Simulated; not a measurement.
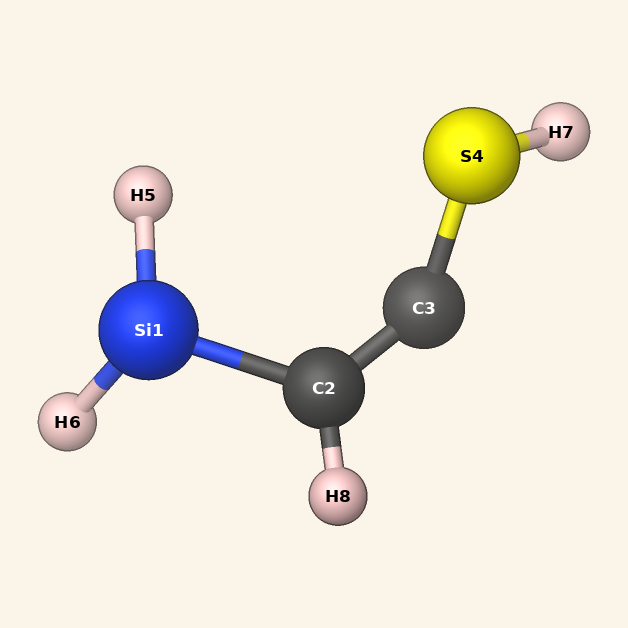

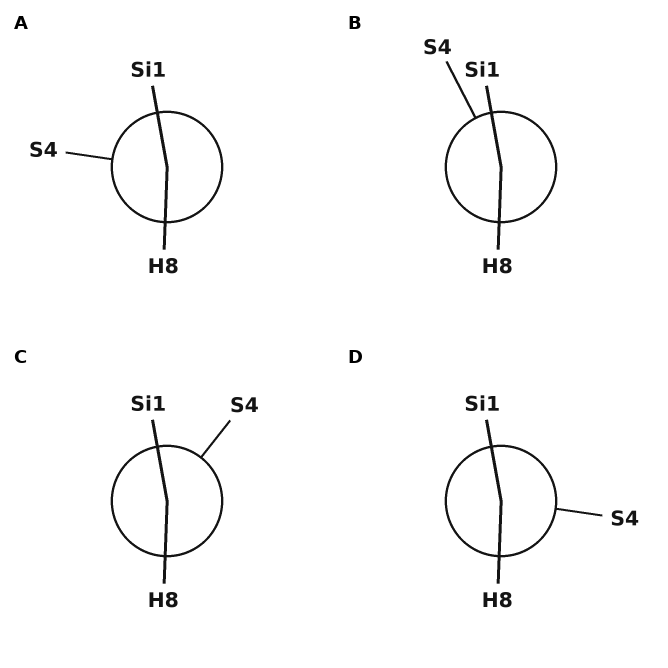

Depth is shown by fading: the farther an atom, the more it takes the colour of the background. Bonds that would overlap in a projection are set slightly apart. The computed structure is the end point of a PBE-D4/def2-SVP optimisation. No frequency run is at hand to confirm it as a minimum.

**Which Newman projection shows the view along C2–C3, with C2 in front?**

C. The torsion angle Si1–C2–C3–S4 is 48°, synclinal (gauche).

Run time: the calculation behind this (8 atoms in its input) took 20 s (wall time) on 2 threads of Intel Xeon 6975P-C. The host was shared, and the program was a development build.
